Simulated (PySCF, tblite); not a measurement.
**C₃H₉N₃SeSi: geometry, infrared bands and NMR shifts**

Wanted: the infrared bands and NMR shifts of C₃H₉N₃SeSi (`CNC[Si@@H](N)[Se]C#N`), by calculation.

Computed with tblite 0.8.0 and PySCF 2.14.0, with density-fitted response routines of our own, on a single molecule in the gas phase. Atoms count from 0, in the outputs and in this text.

## Step 1: Starting geometry

17 atoms, charge 0, multiplicity 1; geometry from: force field or distance geometry start.

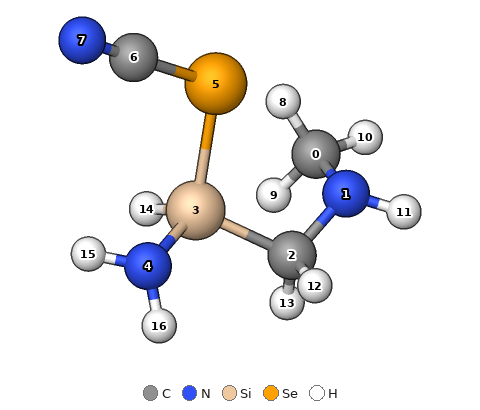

The starting geometry (carbon grey, nitrogen blue, silicon light orange, selenium orange, hydrogen white), atoms numbered.

## Step 2: Optimising the geometry with GFN2-xTB

Job settings and geometry (Å):

```
{"job": {"kind": "relax", "xc": "GFN2-xTB", "basis": "xTB"}, "charge": 0, "multiplicity": 1}
C     -2.092900     0.973000     0.432600
N     -1.576200     0.343600    -0.766300
C     -0.833700    -0.864000    -0.442200
Si     0.569300    -0.422400     0.662100
N      1.927400    -1.557900     0.383900
Se     1.217100     1.703500     0.197700
C      3.076800     1.830900     0.569100
N      4.217100     1.924600     0.817300
H     -1.351900     1.731200     0.740900
H     -2.180600     0.195300     1.246100
H     -3.098300     1.433500     0.249200
H     -2.280700     0.218500    -1.502300
H     -0.437700    -1.347100    -1.354200
H     -1.515700    -1.620500     0.026600
H      0.128700    -0.480800     2.058300
H      2.631600    -1.537900     1.135200
H      1.592800    -2.511400     0.185400
```

On the command line:

```bash
> OMP_NUM_THREADS=1 python probes_run.py task.json out
```

This one command runs all jobs of the session in turn.

Standard output:

```text
step      E/eV     max force
  0    -670.42379    3.054
  1    -670.53977    6.857
  2    -670.70301    1.768
  3    -670.76164    0.848
  4    -670.78595    0.406
  5    -670.80421    0.404
  6    -670.82088    0.549
  7    -670.84296    0.497
  8    -670.85895    0.300
  9    -670.87200    0.304
 10    -670.88430    0.326
 11    -670.89648    0.338
 12    -670.90925    0.308
 13    -670.92072    0.262
 14    -670.93072    0.349
 15    -670.94223    0.431
 16    -670.95343    0.326
 17    -670.96181    0.216
 18    -670.96932    0.237
 19    -670.97644    0.306
 20    -670.98288    0.265
 21    -670.98862    0.188
 22    -670.99353    0.171
 23    -670.99923    0.290
 24    -671.00768    0.399
 25    -671.01718    0.307
 26    -671.02589    0.308
 27    -671.03263    0.257
 28    -671.03833    0.257
 29    -671.04411    0.260
 30    -671.05108    0.205
 31    -671.05573    0.194
 32    -671.05949    0.174
 33    -671.06407    0.174
 34    -671.06977    0.273
 35    -671.07480    0.230
 36    -671.07935    0.236
 37    -671.08286    0.148
 38    -671.08668    0.134
 39    -671.08923    0.190
 40    -671.09236    0.197
 41    -671.09514    0.122
 42    -671.09777    0.114
 43    -671.09963    0.103
 44    -671.10113    0.101
 45    -671.10267    0.106
 46    -671.10441    0.109
 47    -671.10607    0.102
 48    -671.10673    0.136
 49    -671.10772    0.090
 50    -671.10898    0.082
 51    -671.11067    0.125
 52    -671.11287    0.127
 53    -671.11535    0.130
 54    -671.11764    0.111
 55    -671.11970    0.121
 56    -671.12132    0.148
 57    -671.12287    0.112
 58    -671.12403    0.078
 59    -671.12497    0.091
 60    -671.12551    0.100
 61    -671.12654    0.081
 62    -671.12730    0.097
 63    -671.12801    0.076
 64    -671.12873    0.097
 65    -671.12973    0.099
 66    -671.13066    0.112
 67    -671.13188    0.130
 68    -671.13278    0.138
 69    -671.13461    0.146
 70    -671.13544    0.130
 71    -671.13646    0.106
 72    -671.13740    0.078
 73    -671.13842    0.084
 74    -671.13989    0.103
 75    -671.14152    0.132
 76    -671.14300    0.126
 77    -671.14418    0.081
 78    -671.14498    0.132
 79    -671.14555    0.071
 80    -671.14609    0.074
 81    -671.14650    0.039
 82    -671.14676    0.052
 83    -671.14710    0.043
 84    -671.14739    0.037
 85    -671.14755    0.041
 86    -671.14766    0.043
 87    -671.14778    0.028
 88    -671.14790    0.023
 89    -671.14799    0.028
 90    -671.14809    0.044
 91    -671.14820    0.051
 92    -671.14833    0.042
 93    -671.14846    0.028
 94    -671.14857    0.023
 95    -671.14865    0.027
 96    -671.14873    0.031
 97    -671.14879    0.022
 98    -671.14884    0.014
 99    -671.14887    0.018
100    -671.14892    0.027
101    -671.14898    0.027
102    -671.14905    0.019
103    -671.14912    0.018
104    -671.14918    0.026
105    -671.14926    0.034
106    -671.14936    0.032
107    -671.14944    0.020
108    -671.14948    0.016
109    -671.14951    0.015
110    -671.14954    0.020
111    -671.14958    0.019
112    -671.14963    0.015
113    -671.14967    0.016
114    -671.14972    0.022
115    -671.14978    0.025
116    -671.14985    0.021
117    -671.14991    0.017
118    -671.14995    0.015
119    -671.14998    0.015
120    -671.15001    0.018
121    -671.15004    0.016
122    -671.15006    0.013
123    -671.15008    0.010
```

Relaxation path: (not every step is listed)

```
step  energy from step 0 (eV)  largest force (eV/Å)
   0                   0.0000                3.0537
   1                  -0.1160                6.8569
   2                  -0.2792                1.7677
   3                  -0.3379                0.8476
   4                  -0.3622                0.4062
   5                  -0.3804                0.4039
   6                  -0.3971                0.5494
   7                  -0.4192                0.4974
   8                  -0.4352                0.3001
  19                  -0.5526                0.3060
  30                  -0.6273                0.2049
  41                  -0.6713                0.1218
  52                  -0.6891                0.1273
  63                  -0.7042                0.0760
  74                  -0.7161                0.1030
  85                  -0.7238                0.0413
  96                  -0.7249                0.0308
 107                  -0.7256                0.0199
 118                  -0.7262                0.0151
 119                  -0.7262                0.0149
 120                  -0.7262                0.0179
 121                  -0.7262                0.0157
 122                  -0.7263                0.0128
 123                  -0.7263                0.0096
```

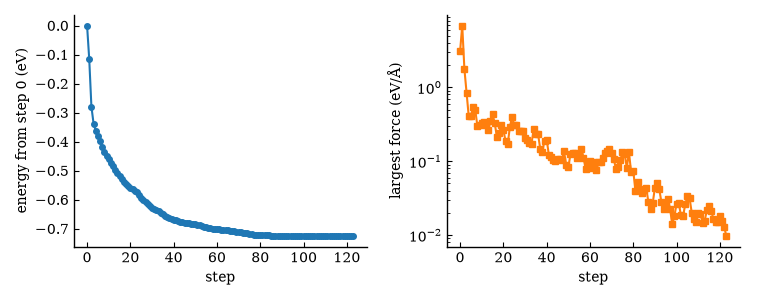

Energy and force, step by step.

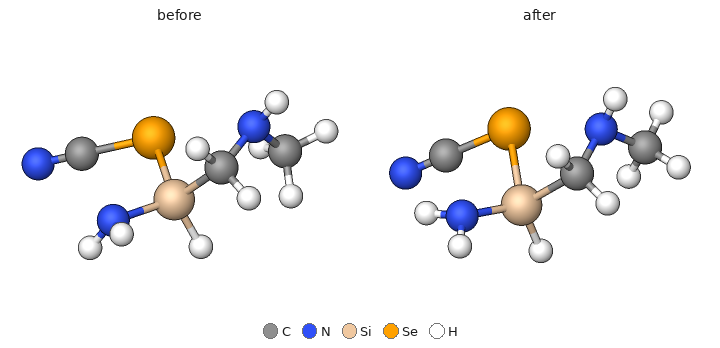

Before and after, at one scale.

Close pairs (by a distance rule), those that changed most:

```
   bond  before (Å)  after (Å)  change (Å)
 Se5–C6       1.901      1.810      -0.090
 Si3–N4       1.792      1.718      -0.074
 C2–Si3       1.839      1.911      +0.072
 C0–H10       1.121      1.089      -0.032
Si3–Se5       2.270      2.301      +0.030
  C0–H9       1.129      1.100      -0.029
 C2–H13       1.121      1.096      -0.025
 N4–H16       1.030      1.007      -0.022
```

The end geometry stands in the next job.

## Step 3: Infrared spectrum with GFN2-xTB

Job settings and geometry (Å):

```
{"job": {"kind": "ir", "xc": "GFN2-xTB", "basis": "xTB"}, "charge": 0, "multiplicity": 1}
C     -2.260326     0.992645     0.380629
N     -1.391355     0.418956    -0.626425
C     -0.854046    -0.880804    -0.239649
Si     0.730709    -0.531898     0.769515
N      2.027794    -1.548026     0.284171
Se     1.101458     1.557350    -0.120179
C      2.786904     1.615864     0.537856
N      3.858956     1.613834     0.951285
H     -1.686413     1.155476     1.294090
H     -3.117662     0.348665     0.623979
H     -2.627900     1.955043     0.028534
H     -1.893938     0.353508    -1.506384
H     -0.583650    -1.431519    -1.140441
H     -1.586390    -1.485353     0.308274
H      0.500332    -0.417832     2.220074
H      2.964097    -1.176710     0.353066
H      2.024431    -2.527172     0.521157
```

Standard output:

```text
mode    cm-1     km/mol
  1      42.2      2.15
  2      64.2      1.86
  3      81.6      2.34
  4     103.0      1.74
  5     131.0      2.36
  6     153.2      0.15
  7     196.7      7.74
  8     213.9      0.93
  9     224.0     15.37
 10     325.8     16.88
 11     350.7     18.47
 12     356.3      5.43
 13     381.5      9.06
 14     423.8      9.16
 15     521.7      2.31
 16     538.7    191.43
 17     601.3    143.97
 18     653.7    153.09
 19     695.6     48.89
 20     784.5     26.31
 21     811.4    258.73
 22     853.9     51.19
 23     917.4    126.61
 24     970.4      4.76
 25    1088.0      1.34
 26    1118.3      2.78
 27    1168.1      8.38
 28    1237.5     23.15
 29    1278.6      3.97
 30    1381.2      8.86
 31    1421.4      0.72
 32    1461.0      1.22
 33    1484.0      4.59
 34    1491.6     71.05
 35    1495.9      3.61
 36    2150.7    283.46
 37    2277.0    340.25
 38    2874.6     68.72
 39    2885.5    114.47
 40    2988.7     22.19
 41    2994.6     37.87
 42    3025.4     20.60
 43    3356.4      5.69
 44    3444.3     12.02
 45    3488.7      0.14
```

The strongest bands and the atoms that carry them (share of the mass-weighted mode):

```
cm⁻¹  km/mol                        atoms
 539   191.4  H15 44 %, H16 33 %, N4 19 %
 601   144.0                     H14 87 %
 654   153.1                     H14 82 %
 811   258.7  H16 34 %, H15 23 %, N4 11 %
 917   126.6            N4 46 %, Si3 39 %
2151   283.5                     H14 97 %
2277   340.2             C6 57 %, N7 43 %
2886   114.5                     H13 88 %
```

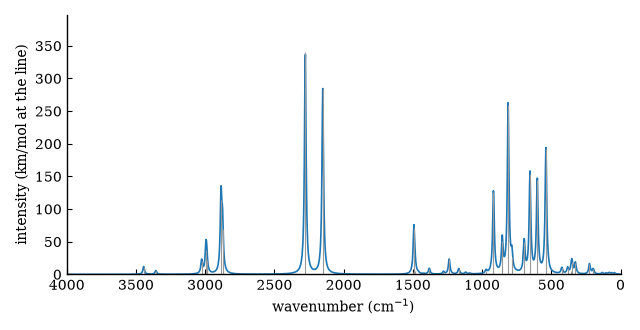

The infrared spectrum from these modes, unscaled. Lines are broadened to a width of 14 cm⁻¹ (Lorentzian).

## Step 4: Nuclear shieldings: PBE0/pcSseg-1

The job, as its differences from that of step 3:

```diff
@@ -1,2 +1,2 @@
-{"job": {"kind": "ir", "xc": "GFN2-xTB", "basis": "xTB"}, "charge": 0, "multiplicity": 1}
+{"job": {"kind": "nmr", "xc": "PBE0", "basis": "pcSseg-1"}, "charge": 0, "multiplicity": 1}
 C     -2.260326     0.992645     0.380629
```

Method: GIAO PBE0/pcSseg-1 NMR shielding, non-relativistic, gas phase.

Standard output:

```text
coarse grid: 66896 points
cycle   1  E = -2973.9228646107  dE = -6.286e-02  |g| = 9.016e-01  |ddm| = 4.001e+00
cycle   2  E = -2973.7437652620  dE =  1.791e-01  |g| = 1.167e+00  |ddm| = 1.420e+00
cycle   3  E = -2973.9780509786  dE = -2.343e-01  |g| = 4.395e-01  |ddm| = 1.136e+00
cycle   4  E = -2974.0175636337  dE = -3.951e-02  |g| = 1.099e-01  |ddm| = 3.179e-01
cycle   5  E = -2974.0199041548  dE = -2.341e-03  |g| = 2.597e-02  |ddm| = 1.041e-01
cycle   6  E = -2974.0200343995  dE = -1.302e-04  |g| = 5.367e-03  |ddm| = 2.459e-02
cycle   7  E = -2974.0200399475  dE = -5.548e-06  |g| = 1.397e-03  |ddm| = 5.834e-03
final grid: 139952 points
cycle   8  E = -2974.0200865239  dE =  5.735e-08  |g| = 1.562e-03  |ddm| = 3.033e-03
cycle   9  E = -2974.0200862656  dE =  2.583e-07  |g| = 1.920e-03  |ddm| = 3.181e-03
cycle  10  E = -2974.0200871310  dE = -8.654e-07  |g| = 2.219e-04  |ddm| = 1.671e-03
cycle  11  E = -2974.0200871401  dE = -9.047e-09  |g| = 8.896e-05  |ddm| = 2.022e-04
cycle  12  E = -2974.0200871416  dE = -1.536e-09  |g| = 1.099e-05  |ddm| = 5.793e-05
cycle  13  E = -2974.0200871416  dE = -2.910e-11  |g| = 3.046e-06  |ddm| = 1.266e-05
converged SCF energy = -2974.0200871416

GIAO shielding tensors (ppm)
atom      isotropic    diamagn.    paramagn.     s11        s22        s33       span
  0 C      144.681     245.667    -100.987    116.634    135.026    182.382     65.748
  1 N      222.709     320.465     -97.755    199.196    211.704    257.227     58.032
  2 C      143.492     253.110    -109.617    122.154    134.429    173.894     51.740
  3 Si     324.163     879.283    -555.120    274.490    340.522    357.477     82.988
  4 N      250.906     316.632     -65.726    221.610    254.840    276.269     54.659
  5 Se    1987.265    3000.425   -1013.160   1643.950   1844.090   2473.756    829.806
  6 C       66.309     263.096    -196.788    -53.626    -41.039    293.590    347.216
  7 N      -66.064     338.894    -404.958   -281.509   -231.564    314.880    596.389
  8 H       29.455      30.107      -0.652     24.437     30.221     33.706      9.269
  9 H       29.340      28.415       0.925     24.806     26.722     36.493     11.686
 10 H       29.057      28.548       0.509     24.458     26.483     36.229     11.771
 11 H       30.957      33.063      -2.105     21.902     28.933     42.037     20.135
 12 H       29.236      32.089      -2.853     24.961     27.741     35.006     10.045
 13 H       29.678      31.496      -1.817     25.278     28.606     35.152      9.874
 14 H       25.219      29.146      -3.927     21.587     23.542     30.528      8.941
 15 H       30.068      30.905      -0.837     20.842     28.907     40.456     19.613
 16 H       31.175      29.776       1.398     23.274     26.257     43.992     20.718
```

Run time: 99 s. Hardware: 1 thread of Arm Neoverse N1, shared host; peak memory 1 GiB.

Shifts follow as δ = σ(reference) − σ, with reference shieldings (ppm) from runs at the same level and on the same kind of geometry: 1H TMS 31.72, 13C TMS 186.9, 29Si TMS 349.2, 15N NH3 267.7, 77Se Me2Se 1758. The references are single molecules in the gas phase, so shifts against H2O, NH3, PH3, H3PO4 or CFCl3 are not on the usual liquid scales and can be off by tens of ppm. Atoms listed in one row are averaged.

```
      atoms                                environment  σ (ppm)  δ (ppm)
         C6                             nitrile carbon     66.3    120.6
         C2                 sp3 CH2 bonded to N and Si    143.5     43.4
         C0                  methyl carbon bonded to N    144.7     42.2
        H14   hydrogen on a silicon bonded to C, N, Se    25.22     6.50
        H12  hydrogen on an sp3 CH2 bonded to N and Si    29.24     2.48
H8, H9, H10    hydrogen on a methyl carbon bonded to N    29.28     2.43
        H13  hydrogen on an sp3 CH2 bonded to N and Si    29.68     2.04
   H15, H16        hydrogen on a nitrogen bonded to Si    30.62     1.10
        H11              hydrogen on an amine nitrogen    30.96     0.76
         N7                           nitrile nitrogen    -66.1    333.8
         N1                             amine nitrogen    222.7     45.0
         N4                 nitrogen bonded to Si, 2 H    250.9     16.8
        Si3              silicon bonded to C, N, Se, H    324.2     25.0
        Se5                   selenium bonded to C, Si     1987     -229
```

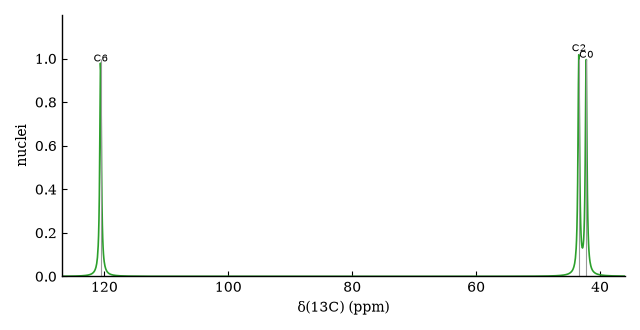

13C lines at the computed shifts, without couplings. Lines are broadened to a width of 0.31 ppm (Lorentzian).

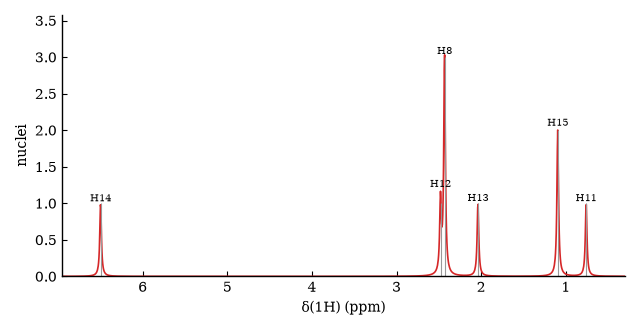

1H lines at the computed shifts, without couplings. Lines are broadened to a width of 0.02 ppm (Lorentzian).

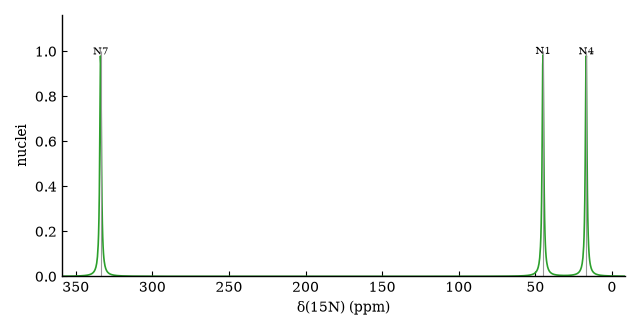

15N lines at the computed shifts, without couplings. Lines are broadened to a width of 1 ppm (Lorentzian).

Charges from the same density, by scheme (e):

```
atoms  Mulliken    IAO  Hirshfeld  ESP fit
   C0     -0.13  -0.30      -0.07    -0.06
   N1     -0.53  -0.40      -0.14    -0.39
   C2     -0.35  -0.45      -0.12    -0.09
  Si3      0.90   0.94       0.37     0.57
   N4     -0.63  -0.84      -0.32    -1.07
  Se5     -0.15   0.08       0.05    -0.19
   C6     -0.03  -0.10      -0.01     0.35
   N7     -0.27  -0.27      -0.24    -0.47
```

IAO charges:

C0 -0.30; N1 -0.40; C2 -0.45; Si3 0.94; N4 -0.84; Se5 0.08; C6 -0.10; N7 -0.27; H8 0.14; H9 0.11; H10 0.15; H11 0.25; H12 0.16; H13 0.12; H14 -0.15; H15 0.28; H16 0.27

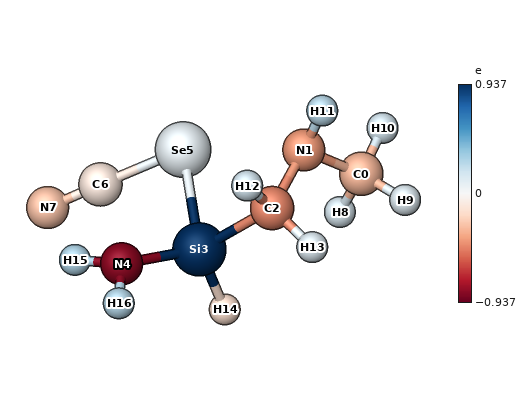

IAO charges, as colours on the atoms.

Mayer bond orders: C0–N1 0.98, N1–C2 0.97, C2–Si3 0.88, Si3–N4 1.09, Si3–Se5 0.81, Se5–C6 1.02, C6–N7 2.93.

Orbitals, density, ELF and potential are computed afterwards from the orbital file.

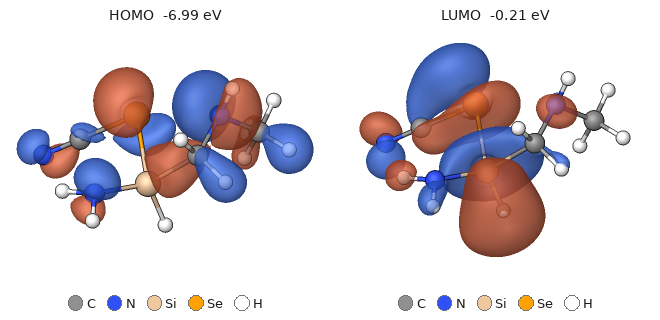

Frontier orbitals at PBE0/pcSseg-1; each surface holds 70 % of the orbital's density, blue and red mark the sign.

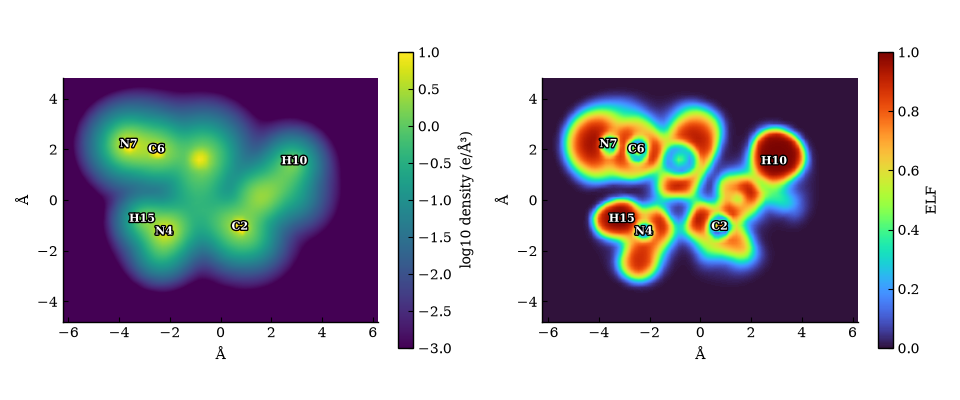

Density (left) and ELF (right) in a plane through or near 6 of the atoms.

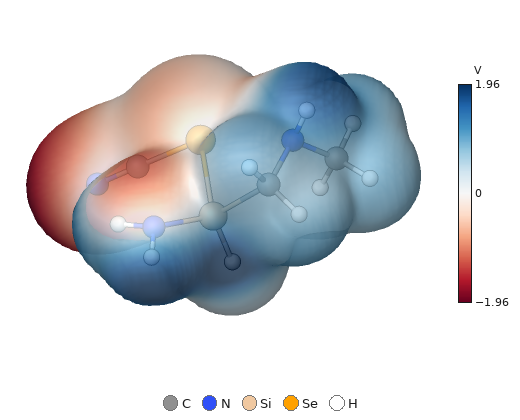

Electrostatic potential on the surface of density 0.002 e/bohr³; red is low, blue high. It runs from -1.96 V near N7 to 1.91 V near H16.

## Step 5: Results

| quantity | value |
| --- | --- |
| strongest single infrared mode (GFN2-xTB) | 2277 cm⁻¹, 340 km/mol |
| zero-point energy (GFN2-xTB) | 77.9 kcal/mol |
| 13C shifts against TMS (PBE0/pcSseg-1) | 120.6, 43.4, 42.2 ppm |
| 1H shifts against TMS (PBE0/pcSseg-1, means over atoms taken as alike) | 6.50, 2.48, 2.43, 2.04, 1.10, 0.76 ppm |
| 15N shifts against NH3 (PBE0/pcSseg-1) | 333.8, 45.0, 16.8 ppm |
| 29Si shifts against TMS (PBE0/pcSseg-1) | 25.0 ppm |
| 77Se shifts against Me2Se (PBE0/pcSseg-1) | -229 ppm |
| surface potential, least and greatest | -1.96 V and 1.91 V |

What this shows: The optimisation took 123 steps and gained 0.726 eV; among the close pairs (by a distance rule), Se5–C6 changed most, from 1.901 to 1.810 Å. All 45 modes are real, so the xTB geometry is a minimum. The strongest single mode, at 2277 cm⁻¹, moves mainly C6 and N7. Unscaled tight-binding wavenumbers are off by several per cent, some by more. Its intensities can rank the bands wrongly. The most deshielded carbon is C6 (nitrile carbon), at 120.6 ppm: typical of a nitrile. At PBE0/pcSseg-1: Shielding is most anisotropic at Se5 (span 830 ppm, paramagnetic term -1013 ppm). Spin-orbit coupling is left out, which matters for shieldings and couplings at and beside the heavy atoms.
